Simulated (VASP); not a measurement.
Sb2Se3: geometry relaxation (part 1 of 2)

The run: geometry relaxation of Sb2Se3 (R-3m, 5 atoms in the cell). Method and program: Kohn-Sham DFT of a periodic cell, PBE, VASP PAW PBE potentials, recommended, no spin polarisation (VASP 6.6.1).

The structure was built on a prototype by a generator; it need not be a known phase.

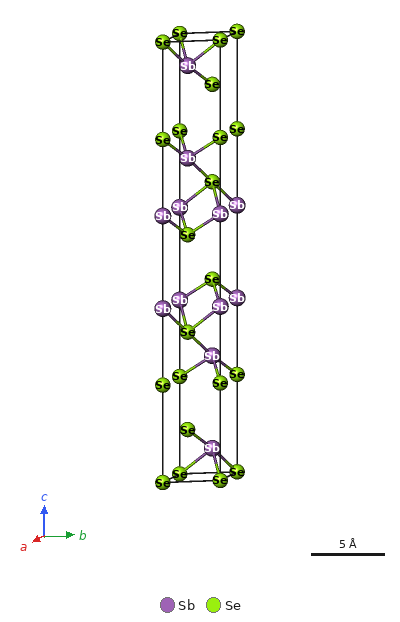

The input geometry (ball-and-stick view of the cell 3 times as large as that of the calculation, set on its symmetry axes, seen slightly off an axis). Near neighbours in the crystal (not all of them lie inside the picture): Sb has 6 Se at 2.82 to 3.02 Å; Se has 3 Sb at 2.82 Å; Se has 6 Sb at 3.02 Å.

**Key numbers**

- outcome: converged
- space group (tolerance 0.01 Å): R-3m (166)
- electrons treated: 28
- free energy: −20.1016 eV
- Fermi energy: 4.209 eV
- gap on the k-point mesh: 0.32 eV
- pressure: 0.01 GPa
- final volume: 146.95 Å³
- largest force (length of the vector) at the end: 0.002 eV/Å
- final cell: a = 10.505 Å, b = 10.505 Å, c = 10.505 Å, α = 22.34°, β = 22.34°, γ = 22.34°
- hardware: 4 threads of Intel Xeon (Granite Rapids), 96 GiB of memory available, shared host
- wall time: 9 min (CPU time 36 min)
- peak memory: 1.2 GiB

**INCAR**
```
SYSTEM = Sb2Se3
ALGO = Normal ; EDIFF = 1E-7
EDIFFG = -0.005 ; ENCUT = 520
GGA = PE ; IBRION = 2
ISIF = 3 ; ISMEAR = 0
KPAR = 4 ; LASPH = .TRUE.
LCHARG = .FALSE. ; LREAL = .FALSE.
LWAVE = .FALSE. ; NELM = 120
NSW = 60 ; POTIM = 0.3
PREC = Accurate ; SIGMA = 0.1
```

**KPOINTS**
```
k-points
0
G
  8 8 8
  0 0 0
```

**POSCAR**
```
Sb2Se3                                  
1.0
    2.0367134747      1.1758970781     10.2340925442
   -2.0367134747      1.1758970781     10.2340925442
    0.0000000000     -2.3517941461     10.2340925442
  Sb              Se            
     2     3
Direct
     0.3948868145612341    0.3948868145612341    0.3948868145612353
     0.6051131854387658    0.6051131854387658    0.6051131854387648
     0.7788045190671985    0.7788045190671985    0.7788045190671971
     0.2211954809328016    0.2211954809328016    0.2211954809328029
     0.0000000000000000    0.0000000000000000    1.0000000000000000
```

Run as:
```bash
cat potpaw_PBE.64/Sb/POTCAR potpaw_PBE.64/Se/POTCAR > POTCAR
mpirun -np 4 vasp_std > vasp.out
```

**OSZICAR**
```
N       E                     dE             d eps       ncg     rms          rms(c)
DAV:   1     0.155063135476E+03    0.15506E+03   -0.10646E+04  2340   0.128E+03
DAV:   2    -0.623664068994E+01   -0.16130E+03   -0.15820E+03  3058   0.201E+02
DAV:   3    -0.203156213254E+02   -0.14079E+02   -0.13760E+02  2838   0.643E+01
DAV:   4    -0.206686278051E+02   -0.35301E+00   -0.35145E+00  3272   0.102E+01
DAV:   5    -0.206745477153E+02   -0.59199E-02   -0.59085E-02  3052   0.129E+00    0.559E+00
DAV:   6    -0.200940292380E+02    0.58052E+00   -0.21640E+00  2608   0.598E+00    0.375E+00
DAV:   7    -0.200949542116E+02   -0.92497E-03   -0.27286E-01  2682   0.291E+00    0.156E+00
DAV:   8    -0.201015542293E+02   -0.66000E-02   -0.45171E-02  3146   0.109E+00    0.529E-01
DAV:   9    -0.201015607741E+02   -0.65448E-05   -0.14375E-02  3648   0.662E-01    0.153E-01
DAV:  10    -0.201015381198E+02    0.22654E-04   -0.30862E-03  3248   0.317E-01    0.793E-02
DAV:  11    -0.201015783542E+02   -0.40234E-04   -0.50079E-04  3170   0.141E-01    0.326E-02
DAV:  12    -0.201016083243E+02   -0.29970E-04   -0.10004E-04  2796   0.590E-02    0.160E-02
DAV:  13    -0.201016074912E+02    0.83311E-06   -0.58644E-06  2966   0.149E-02    0.897E-03
DAV:  14    -0.201016080132E+02   -0.52207E-06   -0.10498E-05  3112   0.161E-02    0.500E-03
DAV:  15    -0.201016078322E+02    0.18104E-06   -0.11456E-06  3110   0.645E-03    0.225E-03
DAV:  16    -0.201016078622E+02   -0.30004E-07   -0.14946E-07  1522   0.220E-03
   1 F= -.20101608E+02 E0= -.20101578E+02  d E =-.201016E+02
       N       E                     dE             d eps       ncg     rms          rms(c)
DAV:   1    -0.201016332392E+02   -0.25407E-04   -0.40241E-04  2416   0.107E-01    0.136E-02
DAV:   2    -0.201016277357E+02    0.55035E-05   -0.20236E-05  3124   0.238E-02    0.612E-03
DAV:   3    -0.201016265868E+02    0.11490E-05   -0.43813E-06  2844   0.111E-02    0.260E-03
DAV:   4    -0.201016264880E+02    0.98824E-07   -0.48774E-07  2772   0.394E-03
   2 F= -.20101626E+02 E0= -.20101597E+02  d E =-.186258E-04
       N       E                     dE             d eps       ncg     rms          rms(c)
DAV:   1    -0.201016808478E+02   -0.54261E-04   -0.22913E-03  2374   0.257E-01    0.322E-02
DAV:   2    -0.201016490989E+02    0.31749E-04   -0.11454E-04  3098   0.567E-02    0.146E-02
DAV:   3    -0.201016419963E+02    0.71026E-05   -0.24756E-05  2808   0.264E-02    0.630E-03
DAV:   4    -0.201016412116E+02    0.78463E-06   -0.27311E-06  3014   0.927E-03    0.352E-03
DAV:   5    -0.201016411846E+02    0.27028E-07   -0.78178E-07  3114   0.490E-03
   3 F= -.20101641E+02 E0= -.20101614E+02  d E =-.333224E-04
```

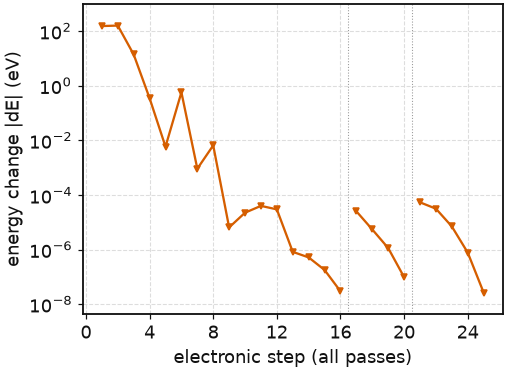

Convergence of the self-consistent field: energy change |dE| against the electronic step. Each stretch between dotted lines is the SCF of one geometry step of a relaxation. The 3 ionic steps take 4 to 16 electronic steps each. The density is held fixed in the first few steps, and dE rises again when its update begins.

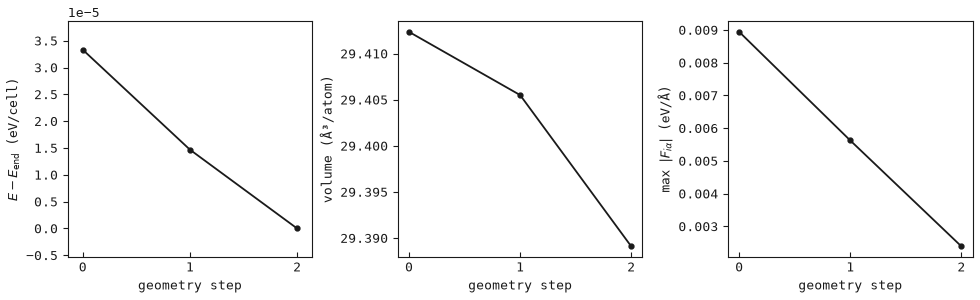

Progress of the relaxation, step by step (steps are counted from 0). Over 2 geometry steps the energy falls by next to nothing (0.0 meV per cell of the calculation). The largest force component goes from 0.0089 to 0.0024 eV/Å. The atoms keep their places relative to the cell (all moves are under 0.005 Å). The volume changes by −0.1 %, with a = b 4.073 → 4.071 Å (−0.1 %), c 30.702 → 30.716 Å (0.0 %). The space group stays R-3m (No. 166).

**Parts of OUTCAR**
```
SYSTEM = Sb2Se3
   EDIFF = 1E-7
   EDIFFG = -0.005
   ENCUT = 520
   GGA = PE
   IBRION = 2
   ISIF = 3
   ISMEAR = 0
   LASPH = .TRUE.
   LREAL = .FALSE.
   NELM = 120
   NSW = 60
   POTIM = 0.3
   PREC = Accurate

 ion  position               nearest neighbor table
   1  0.395  0.395  0.395-   3 2.82   3 2.82   3 2.82   5 3.02   5 3.02   5 3.02
   2  0.605  0.605  0.605-   4 2.82   4 2.82   4 2.82   5 3.02   5 3.02   5 3.02
   3  0.779  0.779  0.779-   1 2.82   1 2.82   1 2.82
   4  0.221  0.221  0.221-   2 2.82   2 2.82   2 2.82
   5  0.000  0.000  0.000-   2 3.02   2 3.02   1 3.02   1 3.02   2 3.02   1 3.02

  LATTYP: Found a trigonal (rhomboedric) cell.
 ALAT       =    10.5008373913
 COS(alpha) =     0.9247611752

  Lattice vectors:

 A1 = (   2.0367134747,   1.1758970781,  10.2340925442)
 A2 = (  -2.0367134747,   1.1758970781,  10.2340925442)
 A3 = (   0.0000000000,  -2.3517941461,  10.2340925442)

Analysis of symmetry for initial positions (statically):
=====================================================================
 Subroutine PRICEL returns:
 Original cell was already a primitive cell.

 Routine SETGRP: Setting up the symmetry group for a
 trigonal (rhombohedral) supercell.

 Subroutine GETGRP returns: Found 12 space group operations
 (whereof 12 operations were pure point group operations)
 out of a pool of 12 trial point group operations.

The static configuration has the point symmetry D_3d.

Analysis of symmetry for dynamics (positions and initial velocities):
=====================================================================
 Subroutine PRICEL returns:
 Original cell was already a primitive cell.

 Routine SETGRP: Setting up the symmetry group for a
 trigonal (rhombohedral) supercell.

 Subroutine GETGRP returns: Found 12 space group operations
 (whereof 12 operations were pure point group operations)
 out of a pool of 12 trial point group operations.

The dynamic configuration has the point symmetry D_3d.

 Subroutine INISYM returns: Found 12 space group operations
 (whereof 12 operations are pure point group operations),
 and found     1 'primitive' translations

----------------------------------------------------------------------------------------

                                     Primitive cell

  volume of cell :     147.0618

  direct lattice vectors                    reciprocal lattice vectors
     2.036713475  1.175897078 10.234092544     0.245493540  0.141735761  0.032570873
    -2.036713475  1.175897078 10.234092544    -0.245493540  0.141735761  0.032570873
     0.000000000 -2.351794146 10.234092544     0.000000000 -0.283471522  0.032570874

  length of vectors
    10.500837391 10.500837391 10.500837391     0.285336583  0.285336583  0.285336583

  position of ions in fractional coordinates (direct lattice)
     0.394886815  0.394886815  0.394886815
     0.605113185  0.605113185  0.605113185
     0.778804519  0.778804519  0.778804519
     0.221195481  0.221195481  0.221195481
     0.000000000  0.000000000  0.000000000

  ion indices of the primitive-cell ions
   primitive index   ion index
                 1           1
                 2           2
                 3           3
                 4           4
                 5           5

----------------------------------------------------------------------------------------

 KPOINTS: k-points

Automatic generation of k-mesh.
 Grid dimensions read from file:
 generate k-points for:    8    8    8

 Generating k-lattice:

  Cartesian coordinates                     Fractional coordinates (reciprocal lattice)
     0.030686692  0.017716970  0.004071359     0.125000000  0.000000000  0.000000000
    -0.030686692  0.017716970  0.004071359     0.000000000  0.125000000  0.000000000
     0.000000000 -0.035433940  0.004071359    -0.000000000 -0.000000000  0.125000000

  Length of vectors
     0.035667073  0.035667073  0.035667073

  Shift w.r.t. Gamma in fractional coordinates (k-lattice)
     0.000000000  0.000000000  0.000000000

 Subroutine IBZKPT returns following result:
 ===========================================

 Found     65 irreducible k-points:

 Following reciprocal coordinates:
            Coordinates               Weight
  0.000000  0.000000  0.000000      1.000000
  0.125000  0.000000  0.000000      6.000000
  0.250000  0.000000  0.000000      6.000000
  0.375000  0.000000  0.000000      6.000000
  0.500000  0.000000  0.000000      3.000000
  0.125000  0.125000  0.000000      6.000000
  0.250000  0.125000  0.000000     12.000000
  0.375000  0.125000 -0.000000     12.000000
  0.500000  0.125000 -0.000000     12.000000
 -0.375000  0.125000 -0.000000     12.000000
 -0.250000  0.125000  0.000000     12.000000
 -0.125000  0.125000  0.000000      6.000000
  0.250000  0.250000  0.000000      6.000000
  0.375000  0.250000 -0.000000     12.000000
  0.500000  0.250000  0.000000     12.000000
 -0.375000  0.250000  0.000000     12.000000
 -0.250000  0.250000  0.000000      6.000000
  0.375000  0.375000  0.000000      6.000000
  0.500000  0.375000 -0.000000     12.000000
 -0.375000  0.375000  0.000000      6.000000
  0.500000  0.500000  0.000000      3.000000
  0.125000  0.125000  0.125000      2.000000
  0.250000  0.125000  0.125000      6.000000
  0.375000  0.125000  0.125000      6.000000
 [... further k-points ...]
   k-points           NKPTS =     65   k-points in BZ     NKDIM =     65   number of bands    NBANDS=     18
   number of dos      NEDOS =    301   number of ions     NIONS =      5
   total plane-waves  NPLWV = 512000
   dimension x,y,z NGX =    80 NGY =   80 NGZ =   80
   dimension x,y,z NGXF=   160 NGYF=  160 NGZF=  160
   ions per type =               2   3
   NGX,Y,Z   is equivalent  to a cutoff of  12.67, 12.67, 12.67 a.u.
   NGXF,Y,Z  is equivalent  to a cutoff of  25.33, 25.33, 25.33 a.u.
 SYSTEM =  Sb2Se3
   PREC   = accura    normal or accurate (medium, high low for compatibility)
   ISTART =      0    job   : 0-new  1-cont  2-samecut
   ICHARG =      2    charge: 1-file 2-atom 10-const
   ISPIN  =      1    spin polarized calculation?
   LNONCOLLINEAR =      F non collinear calculations
   LSORBIT =      F    spin-orbit coupling
   LASPH  =      T    aspherical Exc in radial PAW
   ENCUT  =  520.0 eV  38.22 Ry    6.18 a.u.  19.52 19.52 19.52*2*pi/ulx,y,z
   NELM   =    120;   NELMIN=  2; NELMDL= -5     # of ELM steps
   EDIFF  = 0.1E-06   stopping-criterion for ELM
   LREAL  =      F    real-space projection
   EDIFFG = -.5E-02   stopping-criterion for IOM
   NSW    =     60    number of steps for IOM
   IBRION =      2    ionic relax: 0-MD 1-quasi-New 2-CG
   NFREE  =      1    steps in history (QN), initial steepest desc. (CG)
   ISIF   =      3    stress and relaxation
   ISYM   =      2    0-nonsym 1-usesym 2-fastsym
   POTIM  = 0.3000    time-step for ionic-motion
   TEBEG  =    0.0;   TEEND  =   0.0 temperature during run
   PSTRESS=    0.0 pullay stress
   NELECT =      28.0000    total number of electrons
   NUPDOWN=      -1.0000    fix difference up-down
   EMIN   =  10.00;   EMAX   =-10.00  energy-range for DOS
   EFERMI =   0.00;   METHOD = LEGACY
   ISMEAR =     0;   SIGMA  =   0.10  broadening in eV -4-tet -1-fermi 0-gaus
   EFERMI_NEDOS =   21; number of points for ismear=-14 and -15
   IALGO  =     38    algorithm
   IMIX   =      4    mixing-type and parameters
     AMIX     =   0.40;   BMIX     =  1.00
     AMIX_MAG =   1.60;   BMIX_MAG =  1.00
  volume/ion in A,a.u.               =      29.41       198.48
  Fermi-wavevector in a.u.,A,eV,Ry     =   0.941805  1.779753 12.068317  0.886996
  Thomas-Fermi vector in A             =   2.069352
   LORBIT       =      0    0 simple, 1 ext, 2 COOP (PROOUT), +10 PAW based schemes
   GGA     = PE    functional components
   LHFCALC =     F    Hartree Fock is set to
   AEXX    =    0.0000 exact exchange contribution
   IVDW    =     0    specifies the selected vdW correction
   LEPSILON=     F    determine dielectric tensor
   LRPA    =     F    only Hartree local field effects (RPA)
 conjugate gradient relaxation of ions
 non-spin polarized calculation
 Gauss-broadening in eV      SIGMA  =   0.10
  energy-cutoff  :      520.00
  volume of cell :      147.06
 maximum number of plane-waves:      3987
 NGX is ok and might be reduce to    80
   NGX = 39   NGY = 39   NGZ = 39

--------------------------------------- Ionic step        1  -------------------------------------------

 number of electron      28.0000001 magnetization
```
